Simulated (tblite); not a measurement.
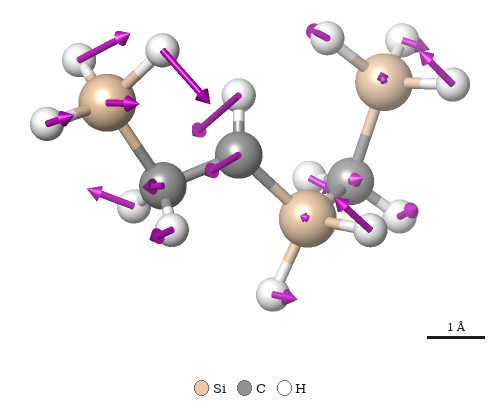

A relaxation of C₃H₁₃Si₃ (multiplicity 2). The starting structure is drawn; purple arrows show the displacements, at their true length. The two geometries are superimposed by the best rigid fit.

A ball-and-stick model, seen at a tilt.

Level of theory: GFN2-xTB geometry optimisation, gas phase (tblite). 

### Describe the change and its energy.

The largest move after the best rigid fit is that of an H atom, 1.72 Å. Largest moves by element: H 1.72 Å, C 1.07 Å, Si 0.67 Å. Among the contacts that change: C–Si 1.860 → 1.933 Å, C–Si 1.776 → 1.844 Å, C–C 1.503 → 1.458 Å, C–Si 1.857 → 1.901 Å. Bond angles that change, for instance: Si–C–Si 107.0° → 115.6°, H–Si–H 104.8° → 111.4°, Si–C–H 113.8° → 108.0°. Among other motions, groups turn about C–Si by about 25°. Over 178 geometry steps the energy falls by 69.4 kJ/mol.

Run time: the GFN2-xTB geometry optimisation behind this (19 atoms in its input) needed 1.2 s of wall time on one thread of Arm Neoverse V2, with a peak memory of 0.18 GiB. The host was shared, so the time is rough.
